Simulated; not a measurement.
A series of calculations on SiH₄O

## 1. Relaxation

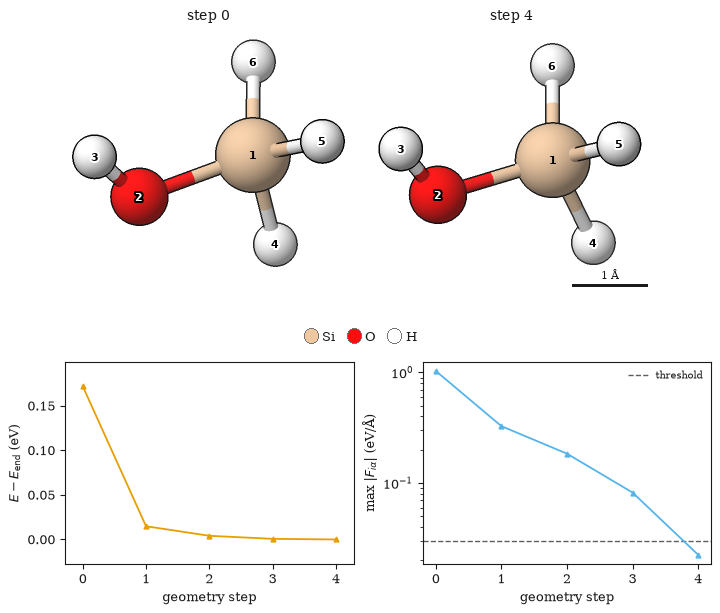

First and last geometry of a relaxation of SiH₄O, with the history of the run. A ball-and-stick model, seen from a free direction.

The run was meant to prepare an end point of a later path (reaction) calculation, from a guessed geometry; whether the relaxed structure still is that end point isn't judged here.

Computed with RKS PBE0/def2-SVP. Settings: no spin polarisation; force threshold 0.03 eV/Å; at most 50 steps.

### Read the history and describe the run.

It converged. After 4 geometry steps the energy has fallen by 0.172 eV. Largest force component: 1 eV/Å at the start, 0.022 eV/Å at the end. H4 moves most after the best rigid fit: 0.22 Å. Largest moves by element: H 0.22 Å, Si 0.08 Å, O 0.08 Å. Some distances before and after: Si1–H4 1.456 → 1.487 Å. Among the angles between lasting bonds that change: O2–Si1–H4 92.0° → 106.3°, Si1–O2–H3 120.7° → 116.9°, H4–Si1–H6 113.1° → 109.4°.

| step | E − E(0), eV | largest force component, eV/Å |
| --- | --- | --- |
| 0 | 0.0000 | 1.0327 |
| 1 | -0.1571 | 0.3272 |
| 2 | -0.1678 | 0.1844 |
| 3 | -0.1712 | 0.0820 |
| 4 | -0.1719 | 0.0224 |

## 2. Relaxation

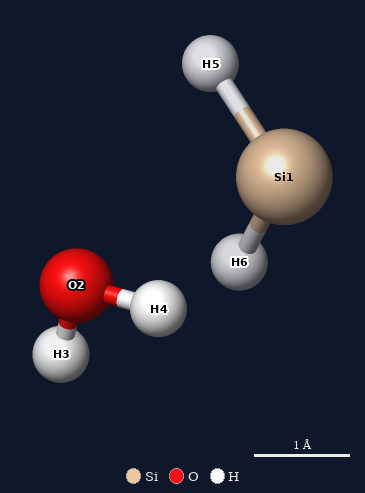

This is the input geometry for a relaxation of SiH4O. The picture is a ball-and-stick view, seen from a free direction.

The run was meant to prepare an end point of a later path (reaction) calculation, from a guessed geometry; whether the relaxed structure still is that end point isn't judged here.

Theory: RKS PBE0/def2-SVP.

Input file:
```yaml
crystal:
  periodic: [false, false, false]
  atoms:
    - { symbol: Si, position_ang: [-0.11609, 0.077604, -0.906258] }
    - { symbol: O, position_ang: [1.155223, 0.191016, 1.647822] }
    - { symbol: H, position_ang: [0.758004, -0.618234, 1.998994] }
    - { symbol: H, position_ang: [1.779551, -0.137796, 0.958388] }
    - { symbol: H, position_ang: [-1.134989, 1.18259, -0.62929] }
    - { symbol: H, position_ang: [-1.021199, -0.97658, -0.251055] }
basis:
  gaussian: { orbitals: def2-SVP }
hamiltonian:
  xc: pbe0
relax:
  f_tol: 0.03
  max_steps: 50
```

Run as
```bash
dft run input.yaml --threads 1 --pin off --max-ram 2048MiB --backend cpu --events-out ev --progress --plain --runs-dir out
```

Q: What does the optimiser find from here?

A: The energy falls by 12.7 kcal/mol in 9 geometry steps. The largest force component goes from 1.2 to 0.0017 eV/Å. The largest move after the best rigid fit is that of O2, 0.59 Å. By element the largest moves are O 0.59 Å, H 0.54 Å, Si 0.21 Å. Among the contacts that change: Si1–O2 2.855 → 2.070 Å, O2–H4 0.987 → 0.966 Å, Si1–H6 1.536 → 1.541 Å. Bond angles that change, for instance: H3–O2–H4 103.6° → 107.1°. Cost: 11 s on 1 thread of Arm Neoverse V2, with other jobs on the host, peak memory 0.1 GiB.

The structure at the end:

```xyz
6

Si    0.0084    0.1210   -0.7414
O     0.9678    0.1541    1.0921
H     0.4400   -0.2284    1.8057
H     1.7978   -0.3386    1.0574
H    -1.0030    1.1085   -0.1545
H    -0.7906   -1.0981   -0.2408
```

After the run, drawn alike:

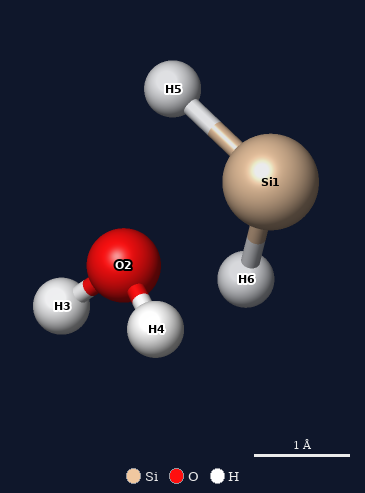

Limits of the set-up: the start holds two separate molecules, 2.7 Å apart at their closest, whose relative position is a soft coordinate and is computed without a dispersion correction.

## 3. Path

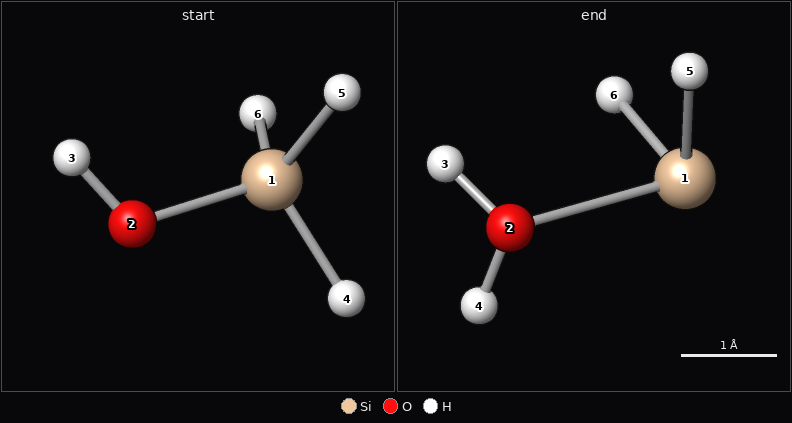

The two relaxed end points of a path for SiH$_{4}$O. The picture is a ball-and-stick view, seen at a tilt.

These are results of RKS PBE0/def2-SVP, not measurements.

Run with 5 movable images; climbing image; force threshold 0.05 eV/Å; iteration limit 60.

Start:
```xyz
6

Si    0.3022   -0.0210    0.0825
O     0.5942   -0.1138    1.7193
H    -0.1725   -0.1719    2.2956
H     1.6339    0.0548   -0.5750
H    -0.5006    1.1903   -0.2781
H    -0.4367   -1.2198   -0.4258
```

End:
```xyz
6

Si    0.0386    0.1874   -0.7357
O     0.9413    0.1402    1.1261
H     0.4066   -0.3033    1.7981
H     1.7892   -0.3207    1.0881
H    -1.0247    1.1017   -0.1226
H    -0.7304   -1.0868   -0.3355
```

Question: Predict the minimum-energy path and its barrier.

Answer: Forward barrier 3.25 eV, backward barrier 0.97 eV, with image 4 at the top; the reaction energy is +2.28 eV. A hydrogen atom shifts from one atom to another. Breaking: Si1–H4 (1.49 → 1.62 at the top → 2.58 Å). Forming: O2–H4 (2.52 → 1.29 at the top → 0.97 Å). The band converged in 15 iterations, with a climbing image at the top. At the top, the vibrational analysis gives one imaginary mode (1479i cm⁻¹), as a transition state must have.

Energies of the converged images:

```tsv
image	path (Å)	E (eV)
0	0.00	0.000
1	0.63	0.024
2	1.27	0.017
3	1.90	1.182
4	2.54	3.246
5	3.23	2.361
6	3.93	2.277
```

The geometry at the top of the path:

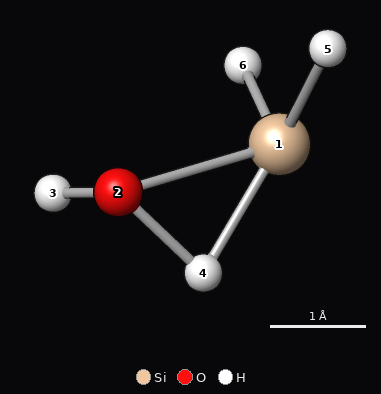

The run took 73 s on 1 thread of Arm Neoverse V2, with other jobs on the host, peak memory 0.094 GiB.
